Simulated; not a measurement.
# FePdC4N4: from a guess to a relaxed structure

Where does this trial cell of FePdC4N4 go when cell and atoms are let free?

Program: an electronic-structure code. Level of theory: DFT PBE, scalar-relativistic, plane waves, PAW. These are calculated values, not measurements.

## Step 1: The system as given

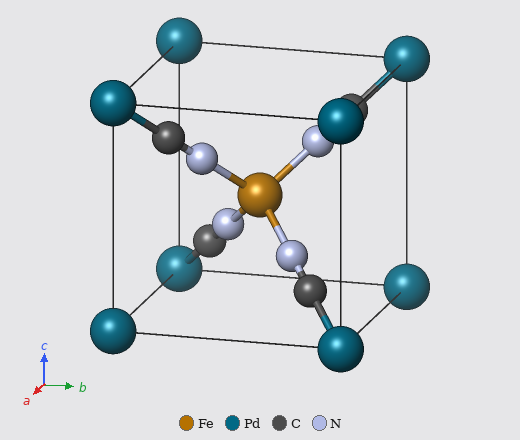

Start, viewed slightly off an axis; iron orange, palladium blue, carbon dark grey, nitrogen light blue. Atoms on the faces are drawn again on the opposite ones.

Structure file:

```cif
data_structure
_symmetry_space_group_name_H-M 'P 1'
_symmetry_Int_Tables_number 1
_cell_length_a 5.9329
_cell_length_b 5.9329
_cell_length_c 5.9329
_cell_angle_alpha 90.000
_cell_angle_beta 90.000
_cell_angle_gamma 90.000
_cell_volume 208.83
loop_
_atom_site_label
_atom_site_type_symbol
_atom_site_fract_x
_atom_site_fract_y
_atom_site_fract_z
_atom_site_occupancy
Fe1 Fe 0.50000 0.50000 0.50000 1
Pd1 Pd 0.00000 0.00000 0.00000 1
C1 C 0.18859 0.18859 0.18859 1
C2 C 0.18859 0.81141 0.81141 1
C3 C 0.81141 0.18859 0.81141 1
C4 C 0.81141 0.81141 0.18859 1
N1 N 0.30245 0.30245 0.30245 1
N2 N 0.30245 0.69755 0.69755 1
N3 N 0.69755 0.30245 0.69755 1
N4 N 0.69755 0.69755 0.30245 1
```

A structure generator made this guess: two interpenetrating cyanide-bridged diamond nets (P-43m, No. 215). Its size is a rough estimate.

## Step 2: Probe: one point on a coarse mesh

input.yaml reads:

```yaml
crystal:
  lattice:
    - [5.93285137, 0.0, 0.0]
    - [0.0, 5.93285137, 0.0]
    - [0.0, 0.0, 5.93285137]
  atoms:
    - { symbol: Fe, position: [0.5, 0.5, 0.5], spin: 4.0 }
    - { symbol: Pd, position: [0.0, 0.0, 0.0] }
    - { symbol: C, position: [0.18859478, 0.18859478, 0.18859478] }
    - { symbol: C, position: [0.18859478, 0.81140522, 0.81140522] }
    - { symbol: C, position: [0.81140522, 0.18859478, 0.81140522] }
    - { symbol: C, position: [0.81140522, 0.81140522, 0.18859478] }
    - { symbol: "N", position: [0.30245232, 0.30245232, 0.30245232] }
    - { symbol: "N", position: [0.30245232, 0.69754768, 0.69754768] }
    - { symbol: "N", position: [0.69754768, 0.30245232, 0.69754768] }
    - { symbol: "N", position: [0.69754768, 0.69754768, 0.30245232] }
basis:
  ecutwfc: 420
kpoints:
  mp_grid: { grid: [4, 4, 4] }
hamiltonian:
  xc: pbe
scf:
  occupations: { method: gaussian, width: 0.1 }
  lower_state_search: "off"
output:
  forces: true
  stress: true
  eigenvalues: true
  populations: true
magnetization:
  spin_polarized: true
```

Run with:

```
dft run input.yaml --threads 1 --pin off --max-ram 2560MiB --backend cpu --events-out ev --progress --plain --runs-dir out
```

Standard output, shortened:

```text
[...]
SCF converged after 26 iterations
Magnetization: 3.9545 μB (36.9773 up, 33.0227 down)
Absolute magnetization: 4.3768 μB (∫|ρ↑−ρ↓|, with the PAW one-centre terms)
Spin contamination: 0.6203 ħ² per cell (⟨S²⟩ above its minimum at these occupations)
[...]
Free energy (F): -13986.747640 eV
[...]
E sigma→0 (E₀):  -13986.723121 eV
Entropy (-TS):   -0.049040 eV (-4.904 meV/atom)
Fermi energy:    1.005085 eV
[...]
--- Forces (eV/Å), atoms counted from 1 ---
  atom   1  Fe    -0.00000000     0.00000000    -0.00000000
  atom   2  Pd     0.00000000     0.00000000     0.00000000
  atom   3  C      0.13436446     0.13436446     0.13436446
[...]
  atom   8  N      1.28661175    -1.28661175    -1.28661175
[...]
--- Stress (GPa, compression-positive) ---
        1.262497       0.000000      -0.000000
        0.000000       1.262497       0.000000
       -0.000000       0.000000       1.262497
  P = ⅓ Tr σ = 1.2625 GPa (12.625 kbar)
--- Band table (eV; the first three rows and the last of 20) ---
[...]
--- Löwdin populations: 10 sites ---
  site symbol       q [e]    m [muB]
     0     Fe     14.6651     3.7059
     1     Pd     16.5841    -0.0874
     2      C      4.1852     0.0040
     3      C      4.1852     0.0040
     4      C      4.1852     0.0040
     5      C      4.1852     0.0040
     6      N      5.3231     0.0687
     7      N      5.3231     0.0687
     8      N      5.3231     0.0687
     9      N      5.3231     0.0687
  spilling = 0.010255 (of n_electrons = 70.000000)
```

Run time: 57 s. Hardware: 1 thread of Intel Xeon Platinum 8259CL at 2.50GHz (Skylake/Cascade Lake), shared host; peak memory 0.54 GiB.

Per atom:

```csv
atom,moment in the atom's sphere (μB),Löwdin electrons
Fe1,3.45,14.67
Pd2,-0.06,16.58
C3,0.01,4.19
C4,0.01,4.19
C5,0.01,4.19
C6,0.01,4.19
N7,0.02,5.32
N8,0.02,5.32
N9,0.02,5.32
N10,0.02,5.32
```

The Löwdin counts miss 0.72 of the 70 electrons, which the atomic orbitals do not span, so they are no charges.

The probe gives pressure 1.3 GPa, largest force 2.23 eV/Å, gap on this mesh none (metal). A cheap, loose relaxation comes first.

(Continued in part 2 of 4.)
